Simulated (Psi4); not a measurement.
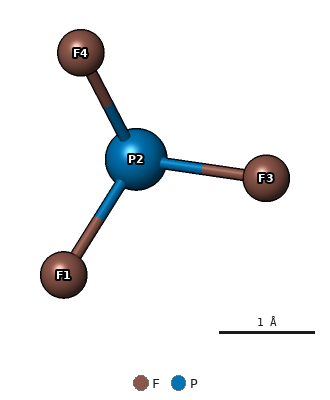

**Figure 1.** The structure as given in the input (ball-and-stick view, seen on its broad side; atoms are numbered from 1 in the order of the input). Bond lengths as drawn: F–P 1.57 Å.

# PF₃: single-point calculation

- system: PF₃
- method: HF/def2-TZVP, RHF (Psi4 1.11)

The geometry comes from this level: PBE0-D4/def2-TZVP.

## Log
```
Psi4 1.11 release

   => Loading Basis Set <=

    Name: DEF2-TZVP
    Role: ORBITAL
    Keyword: BASIS

         ---------------------------------------------------------
                                   SCF
                              RHF Reference
                        1 Threads,   1525 MiB Core
         ---------------------------------------------------------

  ==> Geometry <==

    Molecular point group: c1
    Full point group: C1

    Geometry (in Angstrom), charge = 0, multiplicity = 1:

       Center              X                  Y                   Z               Mass
    ------------   -----------------  -----------------  -----------------  -----------------
         F            0.874899157753    -0.706048605211     0.821117161124    18.998403162730
         P           -0.257000842247     0.271751394789     0.338917161124    30.973761998420
         F           -1.021400842247    -0.739348605211    -0.590282838876    18.998403162730
         F            0.565499157753     1.002351394789    -0.783382838876    18.998403162730

  Running in c1 symmetry.

  Rotational constants: A =      0.25828  B =      0.25827  C =      0.15876 [cm^-1]
  Rotational constants: A =   7743.11269  B =   7742.64727  C =   4759.56530 [MHz]
  Nuclear repulsion =  190.762092500676346

  Charge       = 0
  Multiplicity = 1
  Electrons    = 42
  Nalpha       = 21
  Nbeta        = 21

  ==> Algorithm <==

  SCF Algorithm Type is DF.
  DIIS disabled.
  MOM disabled.
  Fractional occupation disabled.
  Guess Type is SAD.
  Energy threshold   = 1.00e-06
  Density threshold  = 1.00e-06
  Integral threshold = 1.00e-12

  ==> Primary Basis <==

  Basis Set: DEF2-TZVP
    Blend: DEF2-TZVP
    Number of shells: 46
    Number of basis functions: 130
    Number of Cartesian functions: 150
    Spherical Harmonics?: true
    Max angular momentum: 3

   => Loading Basis Set <=

    Name: (DEF2-TZVP AUX)
    Role: JKFIT
    Keyword: DF_BASIS_SCF

  ==> Integral Setup <==

  DFHelper Memory: AOs need 0.049 GiB; user supplied 1.118 GiB.
  SCF_SUBTYPE=INCORE selected. In-core MEM_DF algorithm will be used.
  Using in-core AOs.

  ==> MemDFJK: Density-Fitted J/K Matrices <==

    J tasked:                   Yes
    K tasked:                   Yes
    wK tasked:                   No
    Memory [MiB]:              1144
    Algorithm:                 Core
    Schwarz Cutoff:           1E-12
    Mask sparsity (%):       2.1302
    Fitting Condition:        1E-10

   => Auxiliary Basis Set <=

  Basis Set: (DEF2-TZVP AUX)
    Blend: DEF2-UNIVERSAL-JKFIT
    Number of shells: 113
    Number of basis functions: 359
    Number of Cartesian functions: 434
    Spherical Harmonics?: true
    Max angular momentum: 4

  Minimum eigenvalue in the overlap matrix is 4.5106691256E-03.
  Reciprocal condition number of the overlap matrix is 9.5889956927E-04.
    Using symmetric orthogonalization.

  ==> Pre-Iterations <==

  SCF Guess: Superposition of Atomic Densities via on-the-fly atomic UHF (no occupation information).

   -------------------------
    Irrep   Nso     Nmo
   -------------------------
     A        130     130
   -------------------------
    Total     130     130
   -------------------------

  ==> Iterations <==

                           Total Energy        Delta E     RMS |[F,P]|

   @DF-RHF iter SAD:  -638.64845187402273   -6.38648e+02   0.00000e+00
   @DF-RHF iter   1:  -639.24226672057910   -5.93815e-01   3.68075e-03
   @DF-RHF iter   2:  -639.29552238699057   -5.32557e-02   2.19315e-03
   @DF-RHF iter   3:  -639.30880165102678   -1.32793e-02   1.44934e-03
   @DF-RHF iter   4:  -639.31388142343451   -5.07977e-03   9.46274e-04
   @DF-RHF iter   5:  -639.31606800231702   -2.18658e-03   6.24098e-04
   @DF-RHF iter   6:  -639.31699366159728   -9.25659e-04   4.07823e-04
   @DF-RHF iter   7:  -639.31739360146150   -3.99940e-04   2.67876e-04
   @DF-RHF iter   8:  -639.31756441861739   -1.70817e-04   1.75279e-04
   @DF-RHF iter   9:  -639.31763796546500   -7.35468e-05   1.14961e-04
   @DF-RHF iter  10:  -639.31766947174231   -3.15063e-05   7.52778e-05
   @DF-RHF iter  11:  -639.31768301487193   -1.35431e-05   4.93441e-05
   @DF-RHF iter  12:  -639.31768882375320   -5.80888e-06   3.23223e-05
   @DF-RHF iter  13:  -639.31769131894077   -2.49519e-06   2.11820e-05
   @DF-RHF iter  14:  -639.31769238973152   -1.07079e-06   1.38771e-05
   @DF-RHF iter  15:  -639.31769284954305   -4.59812e-07   9.09327e-06
   @DF-RHF iter  16:  -639.31769304691204   -1.97369e-07   5.95775e-06
   @DF-RHF iter  17:  -639.31769313165410   -8.47421e-08   3.90376e-06
   @DF-RHF iter  18:  -639.31769316803150   -3.63774e-08   2.55775e-06
   @DF-RHF iter  19:  -639.31769318364843   -1.56169e-08   1.67591e-06
   @DF-RHF iter  20:  -639.31769319035345   -6.70502e-09   1.09807e-06
   @DF-RHF iter  21:  -639.31769319323166   -2.87821e-09   7.19479e-07
  Energy and wave function converged.

  ==> Post-Iterations <==

    Orbital Energies [Eh]
    ---------------------

    Doubly Occupied:

       1A    -80.121628     2A    -26.341101     3A    -26.341092
       4A    -26.341069     5A     -7.646174     6A     -5.539741
       7A     -5.539740     8A     -5.537246     9A     -1.690819
      10A     -1.637273    11A     -1.637249    12A     -0.919475
      13A     -0.792099    14A     -0.792092    15A     -0.767529
      16A     -0.725504    17A     -0.725503    18A     -0.680810
      19A     -0.680800    20A     -0.667069    21A     -0.464205

    Virtual:

      22A      0.125276    23A      0.125279    24A      0.230759
      25A      0.347603    26A      0.362640    27A      0.362642
      28A      0.448328    29A      0.551517    30A      0.558417
      31A      0.558426    32A      0.587666    33A      0.587667
      34A      0.703509    35A      0.703514    36A      0.711206
      37A      0.782414    38A      0.835913    39A      0.837063
      40A      0.837066    41A      0.933234    42A      0.933242
      43A      1.093501    44A      1.093510    45A      1.162585
      46A      1.395852    47A      1.399135    48A      1.399149
      49A      1.457025    50A      1.457025    51A      1.537007
      52A      1.543031    53A      1.634853    54A      1.634870
      55A      1.737307    56A      1.759656    57A      1.759657
      58A      1.964570    59A      2.181915    60A      2.181918
      61A      2.235335    62A      2.235345    63A      2.282225
      64A      2.415238    65A      2.415249    66A      2.508136
      67A      2.782506    68A      2.784811    69A      2.784821
      70A      2.788800    71A      2.899756    72A      2.899758
      73A      2.901507    74A      2.994061    75A      2.994067
      76A      3.675539    77A      3.722659    78A      3.722664
      79A      3.729722    80A      3.806211    81A      3.806241
      82A      4.060779    83A      4.140891    84A      4.140897
      85A      4.437468    86A      4.514403    87A      4.514429
      88A      7.154857    89A      7.154876    90A      7.187228
      91A      7.303773    92A      7.318872    93A      7.318892
      94A      7.337326    95A      7.337331    96A      7.346885
      97A      7.347727    98A      7.347740    99A      7.349921
     100A      7.349934   101A      7.351752   102A      7.426303
     103A      7.441991   104A      7.454734   105A      7.456758
     106A      7.456762   107A      7.481979   108A      7.481990
     109A      8.165827   110A      8.443303   111A      8.443370
     112A      8.831026   113A      8.831038   114A      8.873312
     115A      8.922696   116A      8.922706   117A      8.929688
     118A      9.093970   119A      9.099686   120A      9.099689
     121A      9.257281   122A      9.267495   123A      9.337526
     124A      9.337549   125A      9.485367   126A      9.485388
     127A     15.670290   128A     58.557936   129A     58.557951
     130A     58.714064

    Final Occupation by Irrep:
              A
    DOCC [    21 ]
    NA   [    21 ]
    NB   [    21 ]

  @DF-RHF Final Energy:  -639.31769319323166

   => Energetics <=

    Nuclear Repulsion Energy =            190.7620925006763457
    One-Electron Energy =               -1268.9831375957005548
    Two-Electron Energy =                 438.9033519017925755
    Total Energy =                       -639.3176931932316620

Computation Completed

Properties will be evaluated at   0.000000,   0.000000,   0.000000 [a0]

Properties computed using the SCF density matrix

 Multipole Moments:

 ------------------------------------------------------------------------------------
     Multipole            Electronic (a.u.)      Nuclear  (a.u.)        Total (a.u.)
 ------------------------------------------------------------------------------------

 L = 1.  Multiply by 2.5417464519 to convert [e a0] to [Debye]
 Dipole X            :         -0.0918469           -0.1588038           -0.2506508
 Dipole Y            :          0.0972917            0.1679184            0.2652101
 Dipole Z            :          0.1213436            0.2094209            0.3307645
 Magnitude           :                                                    0.4925113

 ------------------------------------------------------------------------------------

	total time  =          1 seconds =       0.02 minutes
```

## Standard output
```
total energy -639.31769319 hartree = -17396.72053 eV
```

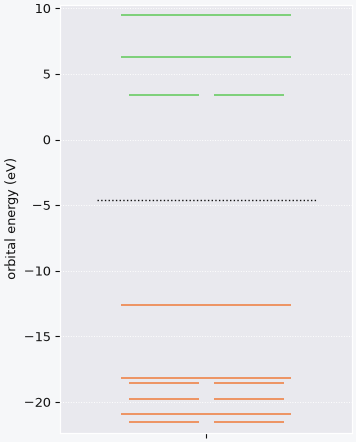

**Figure 2.** Orbital energies near the frontier; the dotted line parts filled from empty levels, and levels within 0.02 eV of each other stand side by side. Highest filled −12.63 eV, lowest empty 3.41 eV, 16.04 eV apart.

This output came from the following input.

## The input (calc.py)
```python
import psi4

psi4.set_memory(1600000000)
psi4.set_num_threads(1)
psi4.set_output_file('f3p.out', False)

geom = psi4.geometry("""
0 1
F      0.834400    -0.663200     0.874500
P     -0.297500     0.314600     0.392300
F     -1.061900    -0.696500    -0.536900
F      0.525000     1.045200    -0.730000
symmetry c1
""")

options = {'basis': 'def2-TZVP', 'scf_type': 'df', 'diis': False, 'scf_initial_accelerator': 'none', 'maxiter': 80}
psi4.set_options(options)

energy_value = psi4.energy("hf", molecule=geom)
print(f'total energy {energy_value:.8f} hartree = {energy_value * 27.211386:.5f} eV')
```

Launch command:
```bash
python calc.py
```

## Summary

| quantity | value |
| --- | --- |
| outcome | converged |
| total energy | −639.317693 hartree |
| basis functions | 130 |
| HOMO | −12.63 eV |
| LUMO | 3.41 eV |
| dipole moment | 1.25 D |
| hardware | 1 thread of AMD EPYC (Zen 3), 24 GiB of memory available, shared host |
| wall time | 2.9 s |
| peak memory | 0.23 GiB |
